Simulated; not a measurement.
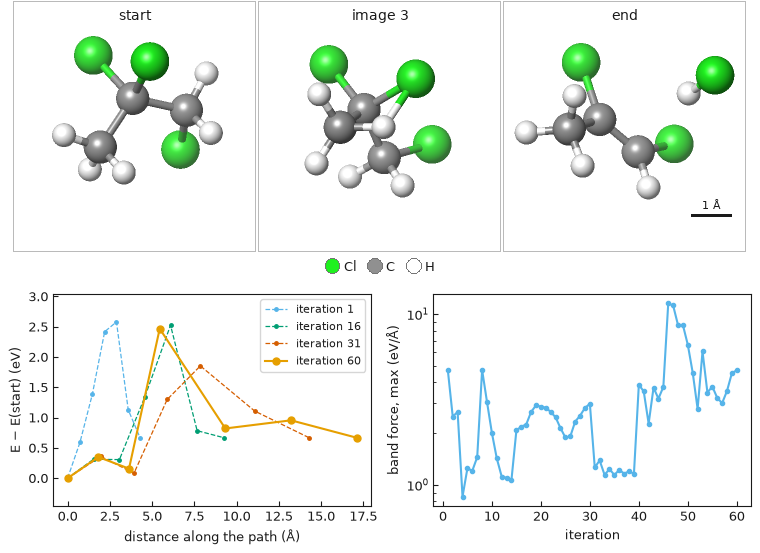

NEB run on C3H5Cl3. Images are numbered from 0 (start) to 6 (end). The plot follows the band through its iterations. Style: ball-and-stick. Shown at a tilt.

Computed with RKS B3LYP/6-31G* in the program. Set-up: 5 movable images; climbing image; force threshold 0.03 eV/Å; iteration limit 60; starting path through a guess of the saddle point.

Q: How did the profile develop, and is the result final?

A: The result isn't final. The band hadn't converged when the run stopped after 60 iterations. The largest component of the band force went from 4.7 to 4.7 eV/Å. The barrier read from it is provisional: over the last two iterations the highest image moved from 1.74 eV to 2.47 eV. The first iteration put the highest image at 2.58 eV. The highest point, image 3, lies 2.47 eV above the start and 1.80 eV above the end; the end is at +0.67 eV relative to the start. The profile has 3 maxima (images 1, 3, 5) with a dip at image 2, 4 (+0.16 eV, +0.82 eV), which on an unconverged band is provisional.

The run took 23 min on 2 threads of Intel(R) Xeon(R) Platinum 8259CL CPU @ 2.50GHz (Skylake/Cascade Lake) (shared host), peak memory 0.33 GiB.
